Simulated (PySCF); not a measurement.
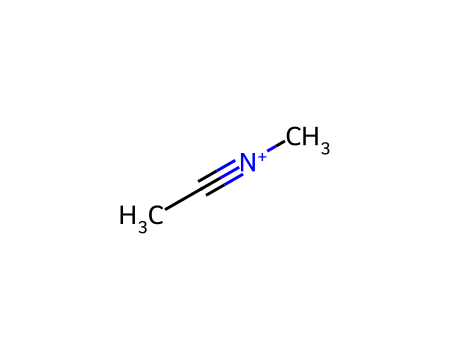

Figure made from data computed with PySCF.

2D structure. Charge +1, singlet.

### Give its SMILES.

CC#[N+]C

### Give the formula, hydrogens included.

C3H6N, charge +1.

The PBE0-D3(BJ)/def2-SVP geometry optimisation behind this (10 atoms in its input) took 7.4 s of wall time on one thread (processor not recorded).
